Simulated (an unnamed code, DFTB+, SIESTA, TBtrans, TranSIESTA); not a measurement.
# 1,5-pentanedithiolate between two C chains: electron transport

A study of how the conductance of 1,5-pentanedithiolate between two C chains changes with the level of theory. The current runs along the third cell vector; the first and last atoms are layers of the leads.

Main program and level: SIESTA 5.4.2, TranSIESTA 5.4.2, TBtrans 5.4.2, the unnamed code and DFTB+ 25.1 with libNEGF; PBE, numerical atomic orbitals (DZP), PseudoDojo norm-conserving files converted to PSML; other levels are named step by step, in the first sound run; inputs show where later runs differ.

## (1) Set-up

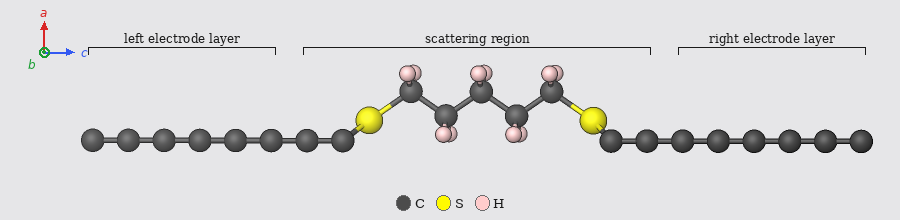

Start, viewed from the side, with the c axis across the page; carbon dark grey, sulfur yellow, hydrogen pink.

The cell holds 33 atoms: 21 C, 2 S and 10 H. Cell: a = 11.268 Å, b = 11.037 Å, c = 28.819 Å, α = 90.0°, β = 90.0°, γ = 90.0°. Regions: left electrode layer, 6 atoms (6 C); scattering region, 21 atoms (9 C, 2 S and 10 H); right electrode layer, 6 atoms (6 C). Vacuum lies along a and b. The structure's axis is c.

Coordinates:

```xyz
33
Lattice="11.2677 0.0000 0.0000 0.0000 11.0372 0.0000 0.0000 0.0000 28.8192" Properties=species:S:1:pos:R:3
C     5.6339    5.5186    0.6400
C     5.6339    5.5186    1.9200
C     5.6339    5.5186    3.2000
C     5.6339    5.5186    4.4800
C     5.6339    5.5186    5.7600
C     5.6339    5.5186    7.0400
C     5.6339    5.5186    8.3200
C     5.6339    5.5186    9.6000
S     6.3408    4.1296   10.3959
H     8.0143    5.0218   11.8643
H     8.0141    3.2500   11.8691
C     7.3716    4.1360   11.8902
C     6.5023    4.1381   13.1449
H     5.8539    5.0233   13.1528
H     5.8512    3.2549   13.1531
H     8.0177    5.0192   14.4096
C     7.3656    4.1372   14.4096
H     8.0158    3.2537   14.4096
H     5.8511    3.2549   15.6661
H     5.8539    5.0233   15.6664
C     6.5023    4.1381   15.6744
C     7.3716    4.1360   16.9290
H     8.0141    3.2500   16.9501
H     8.0143    5.0218   16.9550
S     6.3408    4.1296   18.4234
C     5.6339    5.5186   19.2192
C     5.6339    5.5186   20.4992
C     5.6339    5.5186   21.7792
C     5.6339    5.5186   23.0592
C     5.6339    5.5186   24.3392
C     5.6339    5.5186   25.6192
C     5.6339    5.5186   26.8992
C     5.6339    5.5186   28.1792
```

## (2) The electrode

First the electrode alone: a periodic run of one principal layer, saved for the self-energies. Its Fermi level is the reference for all that follows.

ELEC.fdf reads:

```
SystemLabel ELEC
NumberOfAtoms 6
NumberOfSpecies 3
%block ChemicalSpeciesLabel
  1 6 C
  2 16 S
  3 1 H
%endblock ChemicalSpeciesLabel
LatticeConstant 1.0 Ang
%block LatticeVectors
  11.267724 0.000000 0.000000
  0.000000 11.037200 0.000000
  0.000000 0.000000 7.680000
%endblock LatticeVectors
AtomicCoordinatesFormat Ang
%block AtomicCoordinatesAndAtomicSpecies
  5.633862 5.518600 0.640000 1
  5.633862 5.518600 1.920000 1
  5.633862 5.518600 3.200000 1
  5.633862 5.518600 4.480000 1
  5.633862 5.518600 5.760000 1
  5.633862 5.518600 7.040000 1
%endblock AtomicCoordinatesAndAtomicSpecies
XC.Functional GGA
XC.Authors PBE
PAO.BasisSize DZP
PAO.EnergyShift 0.01 Ry
PAO.SplitNorm 0.15
Mesh.Cutoff 250 Ry
ElectronicTemperature 300 K
Spin non-polarized
MaxSCFIterations 200
SCF.MustConverge true
SCF.DM.Tolerance 0.0001
SCF.H.Tolerance 0.001 eV
SCF.Mixer.Method Pulay
SCF.Mixer.Weight 0.1
SCF.Mixer.History 10
WriteMullikenPop 1
%block kgrid.MonkhorstPack
  1 0 0 0.0
  0 1 0 0.0
  0 0 40 0.0
%endblock kgrid.MonkhorstPack
Diag.ParallelOverK true
TS.HS.Save true
```

Run with:

```sh
OMP_NUM_THREADS=1 mpirun -n 2 siesta ELEC.fdf > dzp.lead.out
```

The log of the run:

```text
[set-up: chosen lines alone; mixer, timer, moment and ruler lines and repeats of a warning are left out throughout]
                           *  WELCOME TO SIESTA  *
reinit: Reading from file ELEC.fdf
reinit: System Label: ELEC
%block PAO.Basis                 # Define Basis set
# WARNING: This information might be incomplete!
C                     2                    # Species label, number of l-shells
 n=2   0   2                         # n, l, Nzeta
   4.484      3.048
   1.000      1.000
 n=2   1   2 P   1                   # n, l, Nzeta, Polarization, NzetaPol
   5.436      3.692
   1.000      1.000
S                     2                    # Species label, number of l-shells
 n=3   0   2                         # n, l, Nzeta
   4.449      3.085
   1.000      1.000
 n=3   1   2 P   1                   # n, l, Nzeta, Polarization, NzetaPol
   5.501      3.851
   1.000      1.000
H                     1                    # Species label, number of l-shells
 n=1   0   2 P   1                   # n, l, Nzeta, Polarization, NzetaPol
   5.233      3.529
   1.000      1.000
%endblock PAO.Basis
siesta: System type = chain
initatomlists: Number of atoms, orbitals, and projectors:      6    78    48
redata: Spin configuration                          = none
redata: Mesh Cutoff                                 =   250.0000 Ry
redata: Max. number of SCF Iter                     =      200
Total number of electrons:    24.000000
siesta: k-grid: Number of k-points = 21
Attempting to read DM from file... Failed...
InitMesh: MESH = 108 x 108 x 80 = 933120
InitMesh: Mesh cutoff (required, used) =   250.000   253.908 Ry
[...]
iscf     Eharris(eV)        E_KS(eV)     FreeEng(eV)     dDmax    Ef(eV) dHmax(eV)
   scf:    1     -981.217894     -973.692773     -973.696459  1.930720 -6.344976  3.843579
   scf:    2     -973.997900     -973.847392     -973.851077  0.010754 -6.100398  3.266626
   scf:    3     -974.534962     -974.262700     -974.266381  0.067544 -4.752380  0.082647
   scf:    4     -974.116553     -974.200697     -974.204379  0.031269 -5.411395  1.290989
   scf:    5     -974.304365     -974.263127     -974.266807  0.028320 -4.829406  0.020287
mix: Pulay -- inversion failed, > SVD [rank/size] 2 / 4
   scf:    6     -974.263148     -974.263140     -974.266821  0.000471 -4.819753  0.000459
   scf:    7     -974.263140     -974.263140     -974.266821  0.000014 -4.819796  0.000468
SCF Convergence by DM+H criterion
max |DM_out - DM_in|         :     0.0000138756
max |H_out - H_in|      (eV) :     0.0004680332
SCF cycle converged after 7 iterations
[...]
siesta: E_KS(eV) =             -974.2631
[...]
Max    0.004647    constrained
[...]
siesta: Final energy (eV):
siesta:  Band Struct. =    -314.235903
siesta:       Kinetic =     656.701362
siesta:       Hartree =    1503.520934
siesta:         Edftu =       0.000000
siesta:       Eso     =       0.000000
siesta:    Ext. field =       0.000000
siesta:         Exch. =    -314.769944
siesta:         Corr. =     -28.551910
siesta:     Bulk bias =       0.000000
siesta:   Exch.-corr. =    -343.321854
siesta:  Ion-electron =   -3604.421611
siesta:       Ion-ion =     813.258029
siesta:       Ekinion =       0.000000
siesta: D3 dispersion =       0.000000
siesta:         Total =    -974.263140
siesta:         Fermi =      -4.819796
[...]
WARNING: BASIS_ENTHALPY and BASIS_HARRIS_ENTHALPY files are deprecated. They will be removed in future releases.
[...]
Mulliken Atomic Populations:
Atom #   charge [q] valence [e]  Species
     1     0.000025    3.999975  C
     2    -0.000050    4.000050  C
     3     0.000025    3.999975  C
     4     0.000025    3.999975  C
     5    -0.000050    4.000050  C
     6     0.000025    3.999975  C
--------------------
 Total    -0.000000
[...]
Job completed
Job completed
```

Wall time 5.9 s (2 MPI ranks of Intel Xeon Platinum 8559C (Emerald Rapids), shared host); peak memory 0.45 GiB.

Numbers from this step:

| Property | Result |
| --- | --- |
| free energy | -974.2668 eV |
| Fermi energy | -4.820 eV |
| orbitals | 78 |
| largest coupling past the next principal layer | 0 eV |

SIESTA lists orbital radii in bohr. The longest on the lead's atoms, 5.44 bohr, is 2.88 Å, so two such orbitals overlap up to 5.75 Å; the nearest atoms of layers two apart are 8.96 Å apart. The projectors of the pseudopotentials let the Hamiltonian reach a little farther than the overlap.

A principal layer may touch only the next one. The stored Hamiltonian has no element past the next layer.

## (3) Self-consistent junction, 0 V, case PBE, DZP

This step: PBE, numerical atomic orbitals (DZP), PseudoDojo norm-conserving files converted to PSML; open system by non-equilibrium Green functions (TranSIESTA 5.4.2).

The scattering region is made self-consistent with the leads attached; the density comes from a contour in the complex plane, and the charge is free to flow in or out.

DEV.fdf reads:

```
SystemLabel DEV
NumberOfAtoms 33
NumberOfSpecies 3
%block ChemicalSpeciesLabel
  1 6 C
  2 16 S
  3 1 H
%endblock ChemicalSpeciesLabel
LatticeConstant 1.0 Ang
%block LatticeVectors
  11.267724 0.000000 0.000000
  0.000000 11.037200 0.000000
  0.000000 0.000000 28.819213
%endblock LatticeVectors
AtomicCoordinatesFormat Ang
%block AtomicCoordinatesAndAtomicSpecies
  5.633862 5.518600 0.640000 1
  5.633862 5.518600 1.920000 1
  5.633862 5.518600 3.200000 1
  5.633862 5.518600 4.480000 1
  5.633862 5.518600 5.760000 1
  5.633862 5.518600 7.040000 1
  5.633862 5.518600 8.320000 1
  5.633862 5.518600 9.600000 1
  6.340833 4.129603 10.395851 2
  8.014311 5.021763 11.864258 3
  8.014085 3.250012 11.869114 3
  7.371586 4.136018 11.890218 1
  6.502339 4.138082 13.144855 1
  5.853931 5.023326 13.152794 3
  5.851157 3.254854 13.153084 3
  8.017724 5.019171 14.409606 3
  7.365619 4.137176 14.409608 1
  8.015751 3.253722 14.409609 3
  5.851149 3.254866 15.666130 3
  5.853942 5.023339 15.666425 3
  6.502340 4.138088 15.674361 1
  7.371588 4.136012 16.928998 1
  8.014079 3.250000 16.950098 3
  8.014321 5.021750 16.954961 3
  6.340835 4.129602 18.423365 2
  5.633862 5.518600 19.219213 1
  5.633862 5.518600 20.499213 1
  5.633862 5.518600 21.779213 1
  5.633862 5.518600 23.059213 1
  5.633862 5.518600 24.339213 1
  5.633862 5.518600 25.619213 1
  5.633862 5.518600 26.899213 1
  5.633862 5.518600 28.179213 1
%endblock AtomicCoordinatesAndAtomicSpecies
XC.Functional GGA
XC.Authors PBE
PAO.BasisSize DZP
PAO.EnergyShift 0.01 Ry
PAO.SplitNorm 0.15
Mesh.Cutoff 250 Ry
ElectronicTemperature 300 K
Spin non-polarized
MaxSCFIterations 200
SCF.MustConverge true
SCF.DM.Tolerance 0.002
SCF.H.Tolerance 0.03 eV
TS.SCF.DM.Tolerance 0.0001
TS.SCF.H.Tolerance 2.205e-04 Ry
SCF.Mixer.Method Pulay
SCF.Mixer.Weight 0.1
SCF.Mixer.History 10
WriteMullikenPop 1
%block kgrid.MonkhorstPack
  1 0 0 0.0
  0 1 0 0.0
  0 0 6 0.0
%endblock kgrid.MonkhorstPack
%block TS.Elecs
  Left
  Right
%endblock TS.Elecs
%block TS.Elec.Left
  HS ELEC.TSHS
  chemical-potential Left
  semi-inf-direction -A3
  electrode-position 1
  bulk true
  Eta 0.0001 eV
  Out-of-core true
  tbt.Out-of-core false
%endblock TS.Elec.Left
%block TS.Elec.Right
  HS ELEC.TSHS
  chemical-potential Right
  semi-inf-direction +A3
  electrode-position end -1
  bulk true
  Eta 0.0001 eV
  Out-of-core true
  tbt.Out-of-core false
%endblock TS.Elec.Right
%block TS.ChemPots
  Left
  Right
%endblock TS.ChemPots
%block TS.ChemPot.Left
  mu V/2
  contour.eq
    begin
      C-Left
      T-Left
    end
%endblock TS.ChemPot.Left
%block TS.Contour.C-Left
  part circle
  from -40.0 eV + V/2 to -10 kT + V/2
  points 25
  method g-legendre
%endblock TS.Contour.C-Left
%block TS.Contour.T-Left
  part tail
  from prev to inf
  points 10
  method g-fermi
%endblock TS.Contour.T-Left
%block TS.ChemPot.Right
  mu -V/2
  contour.eq
    begin
      C-Right
      T-Right
    end
%endblock TS.ChemPot.Right
%block TS.Contour.C-Right
  part circle
  from -40.0 eV - V/2 to -10 kT - V/2
  points 25
  method g-legendre
%endblock TS.Contour.C-Right
%block TS.Contour.T-Right
  part tail
  from prev to inf
  points 10
  method g-fermi
%endblock TS.Contour.T-Right
TS.Elecs.Neglect.Principal true
TS.Contours.Eq.Pole 2.5 eV
%block TS.Contours.nEq
  neq
%endblock TS.Contours.nEq
%block TS.Contour.nEq.neq
  part line
  from -|V|/2 - 5 kT to |V|/2 + 5 kT
  delta 0.02 eV
  method mid-rule
%endblock TS.Contour.nEq.neq
SaveElectrostaticPotential true
DM.UseSaveDM true
SolutionMethod transiesta
TS.Voltage 0 eV
TS.SCF.dQ.Converge false
TS.Contours.nEq.Eta 0.005 eV
```

Run with:

```sh
OMP_NUM_THREADS=1 mpirun -n 2 siesta DEV.fdf > dzp.scf0.out
```

The log of the run:

```text
[set-up: chosen lines alone; mixer, timer, moment and ruler lines and repeats of a warning are left out throughout]
                           *  WELCOME TO SIESTA  *
reinit: Reading from file DEV.fdf
reinit: System Label: DEV
# WARNING: This information might be incomplete!
siesta: System type = chain
initatomlists: Number of atoms, orbitals, and projectors:     33   349   254
redata: Spin configuration                          = none
redata: Mesh Cutoff                                 =   250.0000 Ry
redata: Max. number of SCF Iter                     =      200
Total number of electrons:   106.000000
siesta: k-grid: Number of k-points = 4
ts: Voltage                                         =    0.0000 Volts
ts: Electronic temperature                          =  300.000000 K
ts: Solution method                                 =    BTD
ts:           >> Electrodes <<
ts: >> Left
ts:   Semi-infinite direction for electrode         = negative wrt. E3
ts:   Chemical shift                                =    0.000000 eV
ts:   Electronic temperature                        =  300.000000 K
ts:   Bulk H, S in electrode region                 =    T
ts: >> Right
ts:   Semi-infinite direction for electrode         = positive wrt. E3
ts:   Chemical shift                                =    0.000000 eV
ts:   Electronic temperature                        =  300.000000 K
ts:   Bulk H, S in electrode region                 =    T
ts:            >> Residual contour <<
ts:    Number of poles                              =   16
ts:          >> Equilibrium contour <<
 Left principal cell is perfect!
 Right principal cell is perfect!
Attempting to read DM, EDM from TSDE file... Failed...
Attempting to read DM from file... Failed...
transiesta: Initialization run using siesta
InitMesh: MESH = 108 x 108 x 288 = 3359232
InitMesh: Mesh cutoff (required, used) =   250.000   253.908 Ry
[...]
iscf     Eharris(eV)        E_KS(eV)     FreeEng(eV)     dDmax    Ef(eV) dHmax(eV)
   scf:    1    -4134.367344    -4149.256364    -4149.308279  1.935052 -5.668507 16.687167
   scf:    2    -4169.034344    -4168.358928    -4168.359333  0.464975 -5.985571  7.715984
   scf:    3    -4170.733466    -4169.678868    -4169.679336  0.015151 -5.791883  5.632736
   scf:    4    -4172.820941    -4171.602530    -4171.603111  0.057232 -5.235724  1.878586
   scf:    5    -4172.112294    -4171.964792    -4171.965808  0.043058 -4.856681  1.029032
   scf:    6    -4172.088296    -4172.061427    -4172.063477  0.018969 -4.696043  0.458733
   scf:    7    -4172.090544    -4172.084139    -4172.086397  0.006968 -4.660012  0.107994
   scf:    8    -4172.084691    -4172.085392    -4172.087688  0.002715 -4.664216  0.117203
   scf:    9    -4172.088086    -4172.087052    -4172.089353  0.001313 -4.661919  0.051980
   scf:   10    -4172.088020    -4172.087600    -4172.089982  0.001742 -4.668307  0.015506
SCF Convergence by DM+H criterion
max |DM_out - DM_in|         :     0.0017422180
max |H_out - H_in|      (eV) :     0.0155060859
SCF cycle converged after 10 iterations
[...]
*  WELCOME TO TRANSIESTA  *
[...]
transiesta: Charge distribution, target =    106.00000
Total charge                  [Q]  :    106.00000
Device                        [D]  :     56.29357
Left                          [E1] :    22.48837
Left                 / device [C1] :     1.56665
Right                         [E2] :    22.48833
Right                / device [C2] :     1.56665
Other                         [O]  :      1.59643
Excess charge                [dQ]  :  1.13687E-13
ts-q:         D        E1        C1        E2        C2         dQ
ts-q:    56.607    22.488     1.557    22.488     1.558  0.294E+00
[...]
iscf     Eharris(eV)        E_KS(eV)     FreeEng(eV)     dDmax    Ef(eV) dHmax(eV)
ts-scf:    1    -5410.809358    -5407.205191    -5407.205191  0.188507 -4.668307  2.121999
ts-q:    55.970    22.488     1.346    22.488     1.340 -0.770E+00
ts-scf:    2    -5369.154809    -5389.792431    -5389.792431  0.357298 -4.668307  4.738079
ts-q:    56.331    22.488     1.569    22.488     1.570  0.428E-01
ts-scf:    3    -5417.624252    -5404.324688    -5404.324688  0.311123 -4.668307  0.416238
ts-q:    56.279    22.488     1.562    22.488     1.559 -0.268E-01
ts-scf:    4    -5401.759689    -5403.063196    -5403.063196  0.037878 -4.668307  0.213800
ts-q:    56.280    22.488     1.557    22.488     1.571 -0.187E-01
ts-scf:    5    -5403.162456    -5403.114617    -5403.114617  0.017687 -4.668307  0.385293
ts-q:    56.284    22.488     1.566    22.488     1.566 -0.112E-01
ts-scf:    6    -5403.328931    -5403.222607    -5403.222607  0.013356 -4.668307  0.139572
ts-q:    56.300    22.488     1.570    22.488     1.570  0.133E-01
ts-scf:    7    -5403.911912    -5403.564779    -5403.564779  0.009371 -4.668307  0.056298
ts-q:    56.283    22.488     1.566    22.488     1.565 -0.129E-01
ts-scf:    8    -5402.684943    -5403.129562    -5403.129562  0.009333 -4.668307  0.128548
ts-q:    56.305    22.488     1.572    22.488     1.572  0.211E-01
ts-scf:    9    -5404.252153    -5403.687712    -5403.687712  0.011727 -4.668307  0.104559
ts-q:    56.299    22.488     1.571    22.488     1.571  0.132E-01
ts-scf:   10    -5403.462951    -5403.576509    -5403.576509  0.003477 -4.668307  0.053888
ts-q:    56.295    22.488     1.568    22.488     1.568  0.447E-02
ts-scf:   11    -5403.266192    -5403.422665    -5403.422665  0.003174 -4.668307  0.007208
ts-q:    56.294    22.488     1.568    22.488     1.568  0.392E-02
ts-scf:   12    -5403.412154    -5403.417488    -5403.417488  0.000580 -4.668307  0.009451
ts-q:    56.295    22.488     1.569    22.488     1.569  0.509E-02
ts-scf:   13    -5403.461750    -5403.439456    -5403.439456  0.000459 -4.668307  0.001741
ts-q:    56.295    22.488     1.569    22.488     1.569  0.528E-02
ts-scf:   14    -5403.444740    -5403.442073    -5403.442073  0.000098 -4.668307  0.000307
SCF Convergence by DM+H criterion
max |DM_out - DM_in|         :     0.0000980025
max |H_out - H_in|      (eV) :     0.0003070985
     Q(TS) - Q(dev)          :     0.0052788138
SCF cycle converged after 14 iterations
[...]
siesta: E_KS(eV) =            -4172.2666
[...]
Max    2.765546    constrained
[...]
Max    2.765546    constrained
[...]
transiesta: Charge distribution, target =    106.00000
Total charge                  [Q]  :    106.00528
Device                        [D]  :     56.29489
Left                          [E1] :    22.48837
Left                 / device [C1] :     1.56862
Right                         [E2] :    22.48833
Right                / device [C2] :     1.56864
Other                         [O]  :      1.59643
Excess charge                [dQ]  :  5.27881E-03
[...]
siesta: Final energy (eV):
siesta:  Band Struct. =   -1348.103043
siesta:       Kinetic =    2672.181374
siesta:       Hartree =    6785.321378
siesta:         Edftu =       0.000000
siesta:       Eso     =       0.000000
siesta:    Ext. field =       0.000000
siesta:         Exch. =   -1351.934465
siesta:         Corr. =    -123.931745
siesta:     Bulk bias =       0.000000
siesta:   Exch.-corr. =   -1475.866210
siesta:  Ion-electron =  -15986.797583
siesta:       Ion-ion =    3832.894470
siesta:       Ekinion =       0.000000
siesta: D3 dispersion =       0.000000
siesta:         Total =   -4172.266571
ts:         E-dN  =       0.000000
ts:     Band Stru =    -753.851989
ts:       Kinetic =    1379.417234
ts:      Ion-elec =  -15925.208944
ts:         Total =   -5403.442073
siesta:         Fermi =      -4.668307
[...]
WARNING: BASIS_ENTHALPY and BASIS_HARRIS_ENTHALPY files are deprecated. They will be removed in future releases.
[...]
dhscf: Vacuum level (max, mean) =   -0.016793   -0.327979 eV
[...]
Job completed
Job completed
```

Wall time 51 s (2 MPI ranks); peak memory 0.81 GiB.

This step gave:

* orbitals: 349
* excess charge of the open region: 0.00528 e

The open region is not held to a fixed charge; it ends 0.0053 electron over neutrality, which is small. The largest force on an atom between the electrode layers and over 3 Å from them is 2.4 eV/Å, so this geometry lies well off its minimum at this level.

(Part 1 of 6 ends here.)

[Logs are printed without paths, hosts, clocks, repeated set-up lines and the standing remarks that a program may print on its own settings, such as how far it seeks lower states.]

[Hosts, paths, dates, database ids (printed as entryN), source tags and the programs' standing remarks are cut or masked in the printed files.]

[The hand estimate by Mott's formula is printed only where it lies within 25 % of the full integral.]
